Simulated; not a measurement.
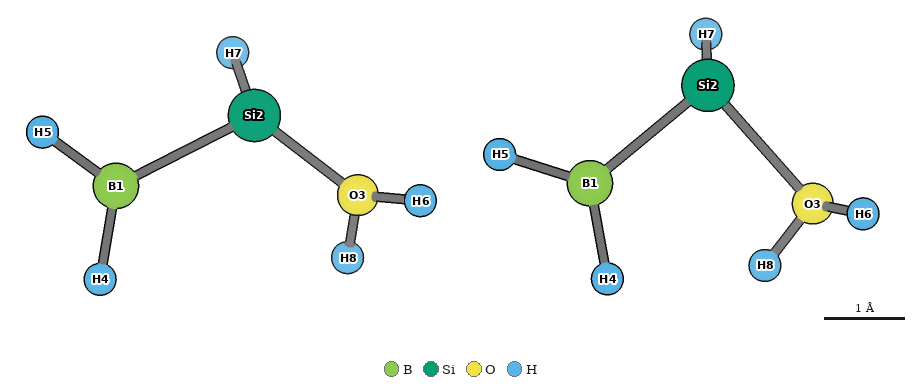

Two geometries of BSiH$_{5}$O, drawn at one scale. One is the start of a relaxation, the other its converged end. Style: ball-and-stick. Shown at a tilt.

Computed with RKS PBE-D4/def2-SVP. Set-up: force threshold 0.03 eV/Å; at most 250 steps.

Q: Which geometry has the lower energy?

A: The right one is the relaxed one. The energy falls by 1.484 eV in 10 accepted moves (11 points after the start). Largest force component: 7 eV/Å at the start, 0.015 eV/Å at the end. The line search rejected the trial step at point 10 of the run, counted from 0. H8 moves most after the best rigid fit: 0.64 Å. Largest moves by element: H 0.64 Å, Si 0.41 Å, O 0.27 Å, B 0.22 Å. Some distances before and after: Si2–O3 1.655 → 2.069 Å, B1–Si2 2.004 → 1.938 Å, B1–H4 1.197 → 1.236 Å, O3–H8 0.958 → 0.985 Å. Bond angles that change, for instance: B1–Si2–O3 116.3° → 93.4°, Si2–O3–H6 127.6° → 107.4°, Si2–O3–H8 117.3° → 99.7°. Cost: 9.5 s on 2 threads of Intel Xeon 6975P-C (shared host).
